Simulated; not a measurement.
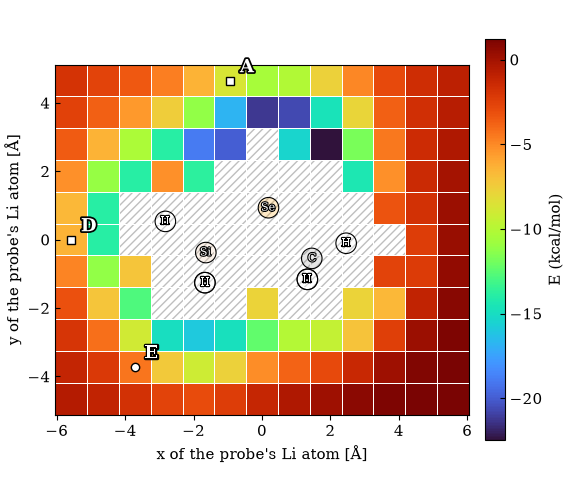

CH₆SeSi (SMILES C[Se][SiH3]) with the probe Li+. The probe is moved over the molecule's main plane. Coordinates scanned: (1) x of the probe's Li atom; (2) y of the probe's Li atom. Nothing is relaxed (molecule and probe rigid). The grid has 13 × 11 points. At 34 points there is no value (left out of the scan, as a rule where atoms come close). All energies are given in kcal/mol relative to molecule and probe far apart, each relaxed in its own basis (no counterpoise correction). Energies and slopes of some neighbouring points disagree (a jump in structure or state, or too coarse a mesh). Method: RKS SPW92 (LDA)/def2-TZVP.

Drawn: one coloured cell a grid point, labelled circles for the molecule's atoms, projected on the plane, hatched blanks where no value was computed, lettered points.

### Rank the lettered points by energy, lowest first.

A (−8.7 kcal/mol), D (−6.4 kcal/mol), E (−4.4 kcal/mol).

Timing: the run behind this (10 atoms in its input) took 7.3 min (wall time) on one thread of Arm Neoverse V2. The host was shared, so the time is rough. The program was a development build.
